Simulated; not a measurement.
## Electronic structure of C$_{2}$H$_{5}$Ga in real space

The calculation's input:

```
crystal:
  periodic: [false, false, false]
  atoms:
    - symbol: C
      position_ang: [-0.824977, 0.038562, -0.273416]
    - symbol: C
      position_ang: [-0.549147, -0.467763, -1.476236]
    - symbol: Ga
      position_ang: [0.370341, -0.281600, 1.233449]
    - symbol: H
      position_ang: [-1.191919, -0.311109, -2.340718]
    - symbol: H
      position_ang: [0.340412, -1.067971, -1.653915]
    - symbol: H
      position_ang: [0.078413, 0.295468, 2.663102]
    - symbol: H
      position_ang: [1.649003, -1.150634, 0.949267]
    - symbol: H
      position_ang: [-1.733307, 0.629748, -0.169406]
basis:
  gaussian:
    orbitals: def2-TZVPD
hamiltonian:
  xc: pbe0
output: {forces: true, orbitals: {seedname: orbitals}}
```

Command:

```sh
dft run input.yaml --threads 2 --pin off --max-ram 4350MiB --events-out events.jsonl --progress --plain --runs-dir runs
```

Geometry: PBE0-D4/def2-TZVP.

All numbers below come from isolated molecule in a Gaussian basis; Kohn-Sham density functional theory, functional PBE0.

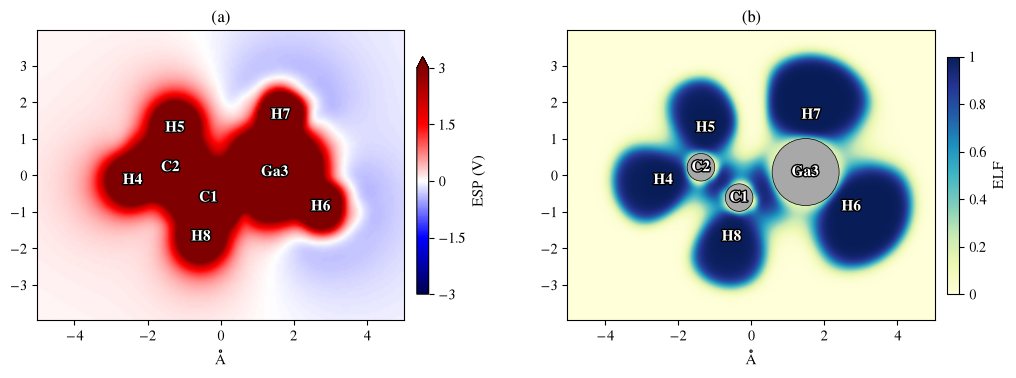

Figure 1. (a) molecular electrostatic potential; (b) ELF on the molecular plane. Grey discs cover the atomic cores in the ELF map.

Q: Interpret the plot.

A: The section cuts through C, Ga and H sites. C–C (1.33 Å): the ELF peaks at about 0.95 between the atoms: a multiple bond. C–Ga (1.95 Å): the ELF peaks at about 0.95 in the valence shell of C, 0.7 Å from its nucleus, and is about 0.55 at the midpoint. C–H (1.09 Å): the ELF climbs to about 1 towards the hydrogen, as it does in any bond to H: a covalent bond by its length. Ga–H (1.57 Å): the ELF climbs to about 1 towards the hydrogen. In this plane, outside the dense part of the molecule, the potential is most negative (−0.4 V) near H6.

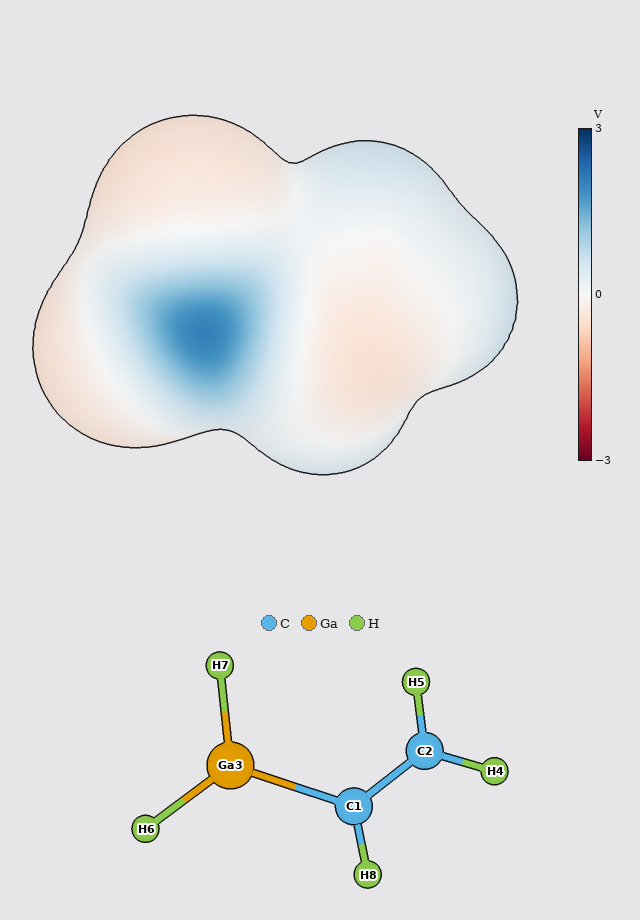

Figure 2. The electrostatic potential painted on the density surface at 0.001 e/bohr³, seen at a tilt; red is negative and blue positive. The bare structure is drawn below in the same view.

Q: Describe the electrostatic potential map.

A: The most negative region (about −0.4 V, or −9 kcal/mol for a unit charge) lies over C1, C2, H6 and H7, the most positive (about +2.0 V, or +46 kcal/mol for a unit charge) over Ga3.

Q: What dipole moment does the calculation give?

A: Its dipole moment is 0.81 D.

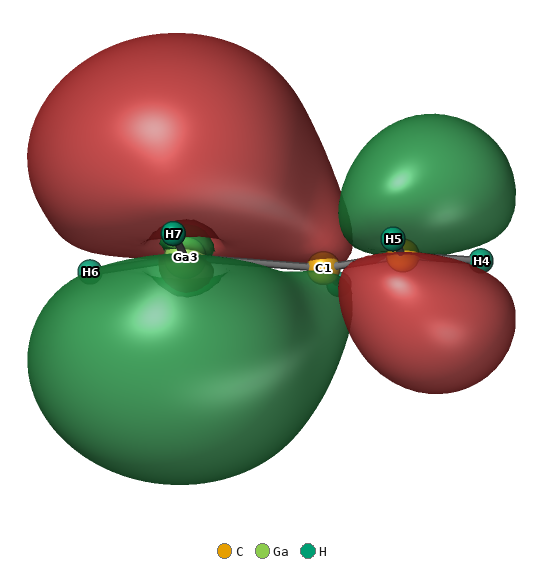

Figure 3. The LUMO at ±0.05 Å⁻³ᐟ² (green and red are the two phases), seen from one side.

Q: Where does this orbital lie, and at what energy?

A: Its weight (Hirshfeld) is mainly on Ga3 (about 60 %), C2 (about 15 %) and C1 (about 10 %); it changes sign across the molecular plane (π type); π-antibonding (a node) across C1–C2. Its energy is −1.75 eV.

Cost: the run behind this (8 atoms in its input) took 13 s of wall time on 2 threads of AMD EPYC (Zen 3). The host was shared, so the time is rough. The program was a development build.
